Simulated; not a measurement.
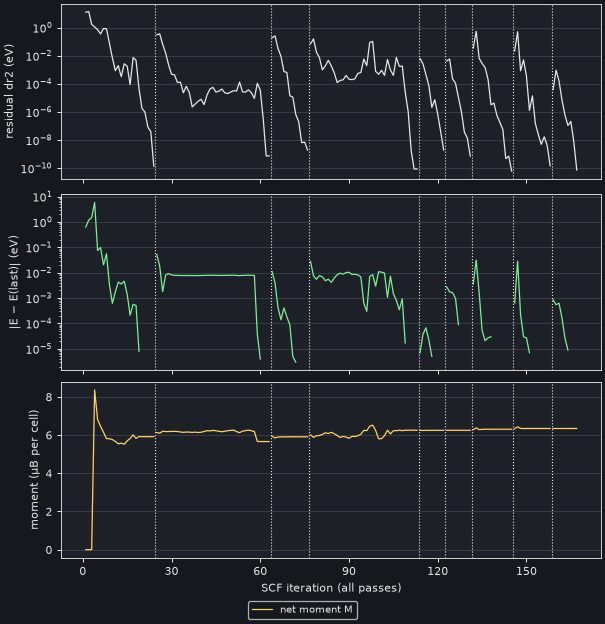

Convergence history. SCF iterations of a calculation: density residual dr2, distance of the Harris–Foulkes energy from its last value in each pass, magnetic moments. The run: CsWO₃ (P-62m, 5 atoms in the cell), by DFT PBE, scalar-relativistic, plane waves, PAW; cutoff 420 eV, 6×6×4 k-mesh, Gaussian smearing of 0.1 eV, collinear spins. Each stretch between dotted lines is the SCF of one geometry step of a relaxation. Energy differences below 3 × 10⁻⁶ eV aren't drawn. dr2 is the charge part; the magnetisation has a residual of its own. Passes 6 and 9 re-solve the same geometry on a plane-wave basis chosen afresh for the new cell.

It converged, after 167 iterations in all. There are 9 passes, of 24, 39, 13, 37, 9, 9, 14, 13 and 9 iterations. In pass 2 (steps counted along the axis), the residual lingers near 3 × 10⁻⁵ from about step 42 to 52 before it falls again. After iteration 57 the program gave up density mixing and went on by direct minimisation of the free energy. The state reached needn't be the lowest one. The relaxation met its thresholds. The residual starts near 10 and ends near 7 × 10⁻¹¹ eV. The net moment goes from 0.0 to 6.3 μB per cell, with excursions between 0.0 and 8.4 on the way.

Run time: the PBE cell relaxation behind this (5 atoms in its input) took 3.5 min on one thread of AMD EPYC 7B13 (Zen 3), with a peak memory of 0.61 GiB. The command was `dft run input.yaml --threads 1 --pin off --max-ram 2560MiB --backend cpu --events-out ev --progress --plain --runs-dir out`. The host was shared, and the program was a development build.
